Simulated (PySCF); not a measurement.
# Run report: C2H2, energy and gradient calculation

The run: energy and gradient calculation of C2H2, SMILES C#C. Method and program: HF/6-31+G*, RHF (PySCF 2.14.0).

The geometry comes from this level: PBE0-D4/def2-TZVP. Figures and captions count atoms from 1; the log counts them from 0 in places.

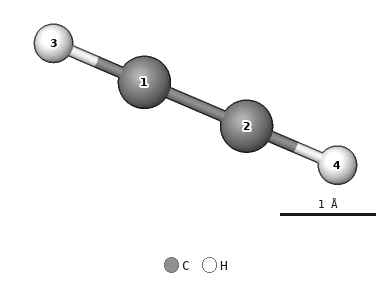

*The structure as given in the input (ball-and-stick view, seen at an oblique angle; atoms are numbered from 1 in the order of the input).*

Bond lengths as drawn: C–C 1.20 Å and C–H 1.06 Å.

**Key numbers**

| quantity | value |
| --- | --- |
| outcome | converged |
| total energy | −76.822352 hartree |
| basis functions | 40 |
| largest force | 0.719 eV/Å |
| HOMO | −11.18 eV |
| LUMO | 2.18 eV |
| dipole moment | 0.00 D |
| hardware | 1 thread of Intel Xeon @ 2.50GHz (Skylake/Cascade Lake), 189 GiB of memory available, shared host |
| wall time | 2.6 s |
| peak memory | 0.12 GiB |

**Input (run.py)**
```python
# C#C
import pyscf.grad
from pyscf import gto

molecule = gto.Mole()
molecule.atom = '''
C        0.155500      -0.542100       0.200400
C       -0.155500       0.542100      -0.200400
H        0.432200      -1.506500       0.556900
H       -0.432200       1.506500      -0.556900
'''
molecule.basis = '6-31+g*'
molecule.verbose = 4
molecule.max_memory = 1860
molecule.build()

calc0 = molecule.RHF()
calc0.conv_tol = 1e-10
calc0.kernel()
if not calc0.converged:
    calc0 = calc0.newton().run(calc0.mo_coeff, calc0.mo_occ)

e_tot = calc0.e_tot
print('E(%s) = %.9f' % ('HF', e_tot))
grad = calc0.Gradients().kernel()
calc0.analyze()
```

Command:
```bash
OMP_NUM_THREADS=1 python run.py
```

**Output**
```
PySCF version 2.14.0

[INPUT] num. atoms = 4
[INPUT] num. electrons = 14
[INPUT] charge = 0
[INPUT] spin (= nelec alpha-beta = 2S) = 0
[INPUT] symmetry False subgroup None
[INPUT] Mole.unit = angstrom
[INPUT] Symbol           X                Y                Z      unit          X                Y                Z       unit  Magmom
[INPUT]  1 C      0.155500000000  -0.542100000000   0.200400000000 AA    0.293852412370  -1.024420532127   0.378701115363 Bohr   0.0
[INPUT]  2 C     -0.155500000000   0.542100000000  -0.200400000000 AA   -0.293852412370   1.024420532127  -0.378701115363 Bohr   0.0
[INPUT]  3 H      0.432200000000  -1.506500000000   0.556900000000 AA    0.816739631037  -2.846872406657   1.052388478770 Bohr   0.0
[INPUT]  4 H     -0.432200000000   1.506500000000  -0.556900000000 AA   -0.816739631037   2.846872406657  -1.052388478770 Bohr   0.0

nuclear repulsion = 24.845404823088
number of shells = 20
number of NR pGTOs = 70
number of NR cGTOs = 40
basis = 6-31+g*
ecp = {}

******** <class 'pyscf.scf.hf.RHF'> ********
method = RHF
initial guess = minao
damping factor = 0
level_shift factor = 0
DIIS = <class 'pyscf.scf.diis.CDIIS'>
diis_start_cycle = 1
diis_space = 8
diis_damp = 0
SCF conv_tol = 1e-10
SCF conv_tol_grad = None
SCF max_cycles = 50
direct_scf = True
direct_scf_tol = 1e-13
Set gradient conv threshold to 1e-05
Initial guess from minao.
init E= -76.9945322292083
  HOMO = -0.310695340100978  LUMO = 0.0758883196044738  gap/eV = 10.51948
cycle= 1 E= -76.8002572330303  delta_E= 0.194  |g|= 0.236  |ddm|= 1.92
  HOMO = -0.412073015696133  LUMO = 0.0770912495014398  gap/eV = 13.31084
cycle= 2 E= -76.8210374752165  delta_E= -0.0208  |g|= 0.0542  |ddm|= 0.678
  HOMO = -0.412888690146181  LUMO = 0.0801061987189917  gap/eV = 13.41507
cycle= 3 E= -76.8223250027442  delta_E= -0.00129  |g|= 0.00781  |ddm|= 0.23
  HOMO = -0.410251814699774  LUMO = 0.0800778246342642  gap/eV = 13.34255
cycle= 4 E= -76.8223506405955  delta_E= -2.56e-05  |g|= 0.0017  |ddm|= 0.0303
  HOMO = -0.411088928984151  LUMO = 0.0800147481962656  gap/eV = 13.36361
cycle= 5 E= -76.8223516962772  delta_E= -1.06e-06  |g|= 0.000375  |ddm|= 0.00283
  HOMO = -0.410947794920222  LUMO = 0.0799940666629615  gap/eV = 13.35921
cycle= 6 E= -76.8223517917932  delta_E= -9.55e-08  |g|= 8.46e-05  |ddm|= 0.000787
  HOMO = -0.410952777444209  LUMO = 0.0799889872561415  gap/eV = 13.35921
cycle= 7 E= -76.822351796538  delta_E= -4.74e-09  |g|= 6.57e-06  |ddm|= 0.000228
  HOMO = -0.410953222990507  LUMO = 0.0799885016288173  gap/eV = 13.35920
cycle= 8 E= -76.8223517965682  delta_E= -3.02e-11  |g|= 4.35e-07  |ddm|= 1.83e-05
  HOMO = -0.41095327827879  LUMO = 0.0799884913970152  gap/eV = 13.35921
Extra cycle  E= -76.8223517965682  delta_E=    0  |g|= 1.17e-07  |ddm|= 2.49e-06
converged SCF energy = -76.8223517965682
E(HF) = -76.822351797

******** <class 'pyscf.grad.rhf.Gradients'> for <class 'pyscf.scf.hf.RHF'> ********
unit = Eh/Bohr
--------------- RHF gradients ---------------
         x                y                z
0 C     0.0036299589    -0.0126727594     0.0046858414
1 C    -0.0036299589     0.0126727594    -0.0046858414
2 H     0.0016201497    -0.0056407736     0.0020848146
3 H    -0.0016201497     0.0056407736    -0.0020848146
----------------------------------------------
**** SCF Summaries ****
Total Energy =                         -76.822351796568199
Nuclear Repulsion Energy =              24.845404823088042
One-electron Energy =                 -151.741552727163423
Two-electron Energy =                   50.073796107507178
Two-electron Coulomb Energy =           61.053060875695905
DFT Exchange-Correlation Energy =      -10.979264768188727
HOMO-LUMO gap [eV] =                    13.359206007990261
**** MO energy ****
MO #1   energy= -11.2485857752669  occ= 2
MO #2   energy= -11.2447619128137  occ= 2
MO #3   energy= -1.03347020366506  occ= 2
MO #4   energy= -0.767632004026261 occ= 2
MO #5   energy= -0.680623927477451 occ= 2
MO #6   energy= -0.410953278307762 occ= 2
MO #7   energy= -0.41095327827879  occ= 2
MO #8   energy= 0.0799884913970152 occ= 0
MO #9   energy= 0.0861133219716423 occ= 0
MO #10  energy= 0.115369928284288  occ= 0
MO #11  energy= 0.115369928578838  occ= 0
MO #12  energy= 0.133700782026365  occ= 0
MO #13  energy= 0.133700782071344  occ= 0
MO #14  energy= 0.157555740265517  occ= 0
MO #15  energy= 0.234040634246692  occ= 0
MO #16  energy= 0.267411546631211  occ= 0
MO #17  energy= 0.267411547337307  occ= 0
MO #18  energy= 0.318772032261519  occ= 0
MO #19  energy= 0.395850231284016  occ= 0
MO #20  energy= 0.712580631102374  occ= 0
MO #21  energy= 0.848599830426197  occ= 0
MO #22  energy= 0.872922204218142  occ= 0
MO #23  energy= 0.87292220518292   occ= 0
MO #24  energy= 0.98375773545809   occ= 0
MO #25  energy= 0.983757735541027  occ= 0
MO #26  energy= 1.09676638462322   occ= 0
MO #27  energy= 1.12531851550411   occ= 0
MO #28  energy= 1.35566446536505   occ= 0
MO #29  energy= 1.61642746796318   occ= 0
MO #30  energy= 1.74656910835806   occ= 0
MO #31  energy= 1.78836821827307   occ= 0
MO #32  energy= 1.78836847725323   occ= 0
MO #33  energy= 1.80321317307916   occ= 0
MO #34  energy= 1.80321317307917   occ= 0
MO #35  energy= 2.24300052801435   occ= 0
MO #36  energy= 2.24300052801435   occ= 0
MO #37  energy= 2.83214834643729   occ= 0
MO #38  energy= 2.83214836380699   occ= 0
MO #39  energy= 2.91705962806443   occ= 0
MO #40  energy= 3.66500991582497   occ= 0
 ** Mulliken pop on meta-lowdin orthogonal AOs  **
 ** Mulliken pop  **
pop of  0 C 1s            1.99998
pop of  0 C 2s            0.98404
pop of  0 C 3s            0.00794
pop of  0 C 4s            0.00071
pop of  0 C 2px           1.00813
pop of  0 C 2py           1.13228
pop of  0 C 2pz           1.01548
pop of  0 C 3px           0.00138
pop of  0 C 3py           0.00633
pop of  0 C 3pz           0.00167
pop of  0 C 4px           0.00041
pop of  0 C 4py           0.00130
pop of  0 C 4pz           0.00046
pop of  0 C 3dxy          0.00195
pop of  0 C 3dyz          0.00229
pop of  0 C 3dz^2         0.00104
pop of  0 C 3dxz          0.00037
pop of  0 C 3dx2-y2       0.00258
pop of  1 C 1s            1.99998
pop of  1 C 2s            0.98404
pop of  1 C 3s            0.00794
pop of  1 C 4s            0.00071
pop of  1 C 2px           1.00813
pop of  1 C 2py           1.13228
pop of  1 C 2pz           1.01548
pop of  1 C 3px           0.00138
pop of  1 C 3py           0.00633
pop of  1 C 3pz           0.00167
pop of  1 C 4px           0.00041
pop of  1 C 4py           0.00130
pop of  1 C 4pz           0.00046
pop of  1 C 3dxy          0.00195
pop of  1 C 3dyz          0.00229
pop of  1 C 3dz^2         0.00104
pop of  1 C 3dxz          0.00037
pop of  1 C 3dx2-y2       0.00258
pop of  2 H 1s            0.81876
pop of  2 H 2s            0.01287
pop of  3 H 1s            0.81876
pop of  3 H 2s            0.01287
 ** Mulliken atomic charges  **
charge of    0C =     -0.16837
charge of    1C =     -0.16837
charge of    2H =      0.16837
charge of    3H =      0.16837
Dipole moment(X, Y, Z, Debye):  0.00000,  0.00000, -0.00000
```

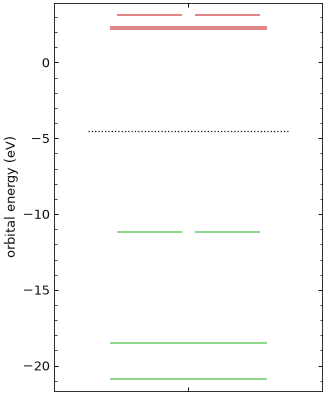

*Orbital energies near the frontier; the dotted line parts filled from empty levels, and levels within 0.02 eV of each other stand side by side.*

Highest filled −11.18 eV, lowest empty 2.18 eV, 13.36 eV apart.
